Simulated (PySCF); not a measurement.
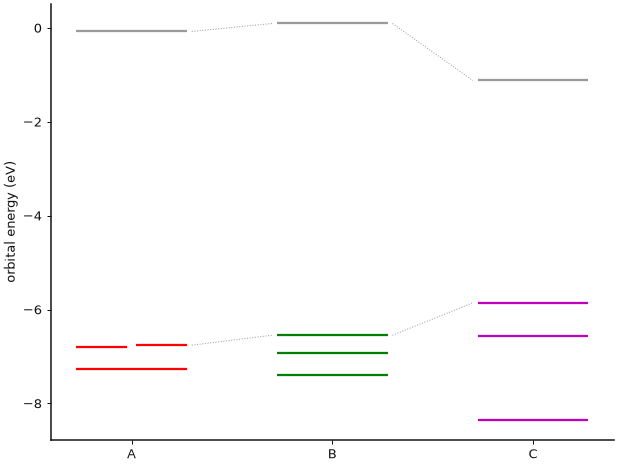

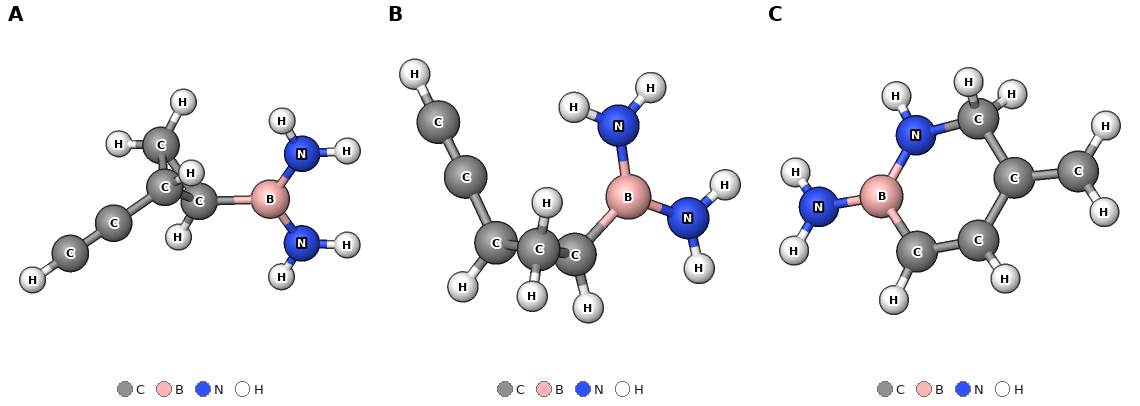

Related molecules: A is C₅H₉BN₂, SMILES C#C[C@@H]1C[C@H]1B(N)N; B is C₅H₉BN₂, SMILES C#C[C@@H]1C[C@@H]1B(N)N; C is C₅H₉BN₂, SMILES C=C1C=CB(N)NC1. Frontier orbital energies, B3LYP/def2-SVPD in PySCF 2.14.0, at a GFN2-xTB geometry (no frequency check); drawn are at most three filled levels and, in grey, the LUMO with any level within 0.03 eV of it; dotted lines join the HOMOs and the LUMOs.

### What does the change do to the frontier levels?

From A to B the HOMO rises by 0.21 eV and the LUMO rises by 0.17 eV, so the separation goes from 6.68 to 6.64 eV. From A to C the HOMO rises by 0.90 eV and the LUMO falls by 1.04 eV, so the separation goes from 6.68 to 4.74 eV.

Caveats, for all or some of the runs: empty levels above zero depend strongly on the basis; one conformer of a flexible molecule; the tight-binding geometry is rougher than a DFT one and adds to the error.

Time and hardware: 3 timed runs behind this (TDDFT B3LYP/def2-SVPD; inputs of 17 atoms) needed 84 to 97 s of wall time each, on one thread of Arm Neoverse N1. The hosts were shared, so the times are rough.
